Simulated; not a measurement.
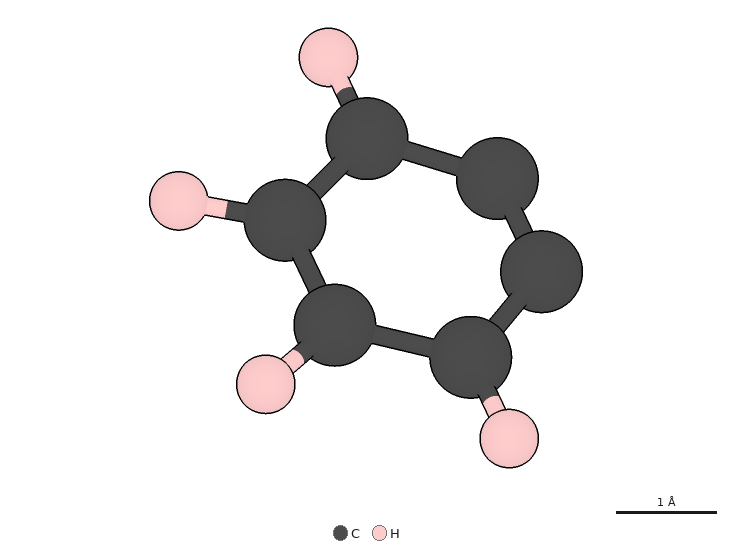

The picture shows the input geometry.

Input file:

```yaml
crystal:
  periodic: [false, false, false]
  atoms:
    - {symbol: C, position_ang: [0.235966, -0.225935, -1.624608]}
    - {symbol: C, position_ang: [0.190375, -1.300488, -0.768122]}
    - {symbol: C, position_ang: [-0.017917, -0.855850, 0.546963]}
    - {symbol: C, position_ang: [-0.151622, 0.496574, 0.873147]}
    - {symbol: C, position_ang: [-0.088098, 1.517206, -0.088522]}
    - {symbol: C, position_ang: [0.117317, 0.974705, -1.335049]}
    - {symbol: H, position_ang: [0.293811, -2.347744, -1.020344]}
    - {symbol: H, position_ang: [-0.077172, -1.593410, 1.340984]}
    - {symbol: H, position_ang: [-0.311079, 0.770654, 1.911139]}
    - {symbol: H, position_ang: [-0.191591, 2.564287, 0.164402]}
basis:
  gaussian: {orbitals: "6-31G*"}
hamiltonian: {xc: {name: revPBE}, dispersion: d4}
md: {timestep: 0.5 fs, n_steps: 20, ensemble: nvt_langevin, temperature: 700, initial_velocities: maxwell_boltzmann, friction: 0.01, seed: 122}
```

Command:

```sh
dft run in.yaml --threads 4 --pin off --events-out ev --progress --plain --max-ram 10444MiB
```

Output (its end):

```
mean field -6281.48962446 eV, -230.8404859522 hartree, gradient 1.1e-5 eV, S^2 0.000000; 1 other end points of the search recorded, 0 dependent functions left out
the calculation of the forces begins
reference -6281.48965304 eV, -230.8404870026 hartree; 20, 20 occupied and 78, 78 virtual orbitals, 1146 factors
md step    20: t =    10.00 fs  T =   329.7 K  F+E_penalty+E_count = -6282.34611651 eV  E_kin = 0.426152 eV  (56 SCF iters, 3 dispersion substeps)
Total energy: -6282.34614509 eV, -230.8719625051 hartree
Atom 0 at     0.213974    -0.225268    -1.670742 Å, force     0.364707    -0.731768     0.870447 eV/Å
Atom 1 at     0.204794    -1.358774    -0.821405 Å, force    -0.107288     1.461929     1.117142 eV/Å
Atom 2 at    -0.005183    -0.906672     0.594582 Å, force     0.626174     0.467059    -1.486671 eV/Å
Atom 3 at    -0.137082     0.506417     0.946922 Å, force    -0.889644    -1.767913    -1.404911 eV/Å
Atom 4 at    -0.101511     1.512630    -0.065441 Å, force    -0.106857    -0.916553    -0.623044 eV/Å
Atom 5 at     0.108996     0.996626    -1.356714 Å, force    -0.179277    -0.131689     0.672881 eV/Å
Atom 6 at     0.372735    -2.387666    -1.193524 Å, force    -0.238837     0.261357     0.618800 eV/Å
Atom 7 at     0.021654    -1.648754     1.417195 Å, force    -0.180101     0.152769    -0.424155 eV/Å
Atom 8 at    -0.665775     0.730798     1.885223 Å, force     0.728467     0.139721     0.214164 eV/Å
Atom 9 at    -0.383345     2.524133     0.113665 Å, force    -0.017345     1.065088     0.445347 eV/Å
Dipole moment:    -0.087649    -0.100982     0.271366 e Å
```

The calculation finished and met its thresholds.

Cost: the calculation behind this (10 atoms in its input) took 22 s (wall time) on 4 threads of Arm Neoverse V1. The host was shared, so the time is rough. The program was a development build.
